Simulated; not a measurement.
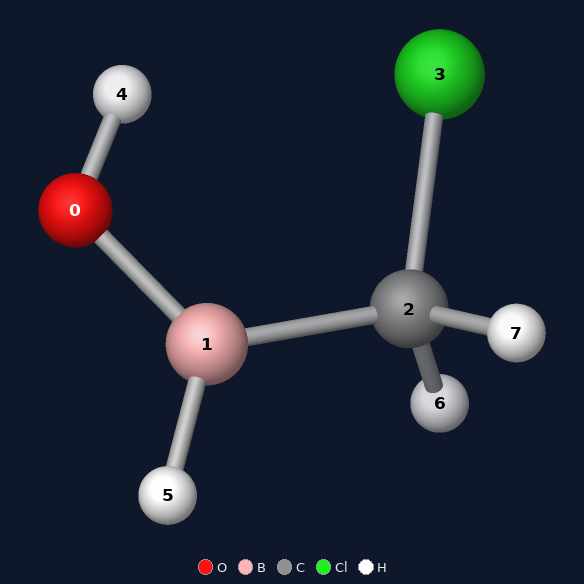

The picture shows the input geometry. Atoms are numbered from 0, in the order of the input.

The calculation was set up as follows.

```yaml
crystal:
  periodic: [false, false, false]
  atoms:
    - {symbol: O, position_ang: [-0.617917, 1.523757, -0.432170]}
    - {symbol: B, position_ang: [0.085071, 0.744029, 0.400478]}
    - {symbol: C, position_ang: [0.289699, -0.796218, 0.137604]}
    - {symbol: Cl, position_ang: [-0.511388, -1.351313, -1.364810]}
    - {symbol: H, position_ang: [-0.961851, 1.015136, -1.181783]}
    - {symbol: H, position_ang: [0.569518, 1.246542, 1.374162]}
    - {symbol: H, position_ang: [-0.111002, -1.394114, 0.959432]}
    - {symbol: H, position_ang: [1.349970, -1.044920, 0.051387]}
basis:
  gaussian: {orbitals: "6-31G*"}
hamiltonian: {xc: {name: BLYP}, dispersion: d4}
md: {timestep: 0.5 fs, n_steps: 30, ensemble: nvt_langevin, temperature: 1500, initial_velocities: maxwell_boltzmann, friction: 0.01, seed: 333}
```

It was started with:

```sh
dft run in.yaml --threads 2 --pin off --events-out ev --progress --plain --max-ram 4352MiB
```

Output (its end):

```
mean field -16346.48802439 eV, -600.7223548489 hartree, gradient 2.4e-5 eV, S^2 0.000000; 1 other end points of the search recorded, 0 dependent functions left out
the calculation of the forces begins
reference -16346.48828261 eV, -600.7223643383 hartree; 20, 20 occupied and 52, 52 virtual orbitals, 850 factors
md step    30: t =    15.00 fs  T =   738.7 K  F+E_penalty+E_count = -16346.80239421 eV  E_kin = 0.763837 eV  (28 SCF iters, 3 dispersion substeps)
Total energy: -16346.80265243 eV, -600.7339172159 hartree
Atom 0 at    -0.693823     1.418597    -0.488722 Å, force    -0.443587    -0.285245    -2.157814 eV/Å
Atom 1 at     0.134222     0.845173     0.393729 Å, force    -0.174167    -0.471478     0.893284 eV/Å
Atom 2 at     0.319916    -0.832022     0.162780 Å, force    -2.002916     1.745674     1.252648 eV/Å
Atom 3 at    -0.544344    -1.347626    -1.372434 Å, force    -0.283183    -0.376986     0.036183 eV/Å
Atom 4 at    -0.953646     0.754012    -1.283625 Å, force     0.347950     1.297690     2.085130 eV/Å
Atom 5 at     0.748553     1.682703     1.215432 Å, force    -0.844601    -1.687657    -1.006083 eV/Å
Atom 6 at     0.237276    -1.606650     0.944169 Å, force    -0.314664     0.325501    -0.107173 eV/Å
Atom 7 at     1.288130    -0.766822    -0.132611 Å, force     3.715167    -0.547499    -0.996175 eV/Å
Dipole moment:     0.172879    -0.178255     0.072757 e Å
```

The calculation finished and met its thresholds.

The run behind this (8 atoms in its input) needed 30 s on 2 threads of Arm Neoverse V2. The host was shared, and the program was a development build.
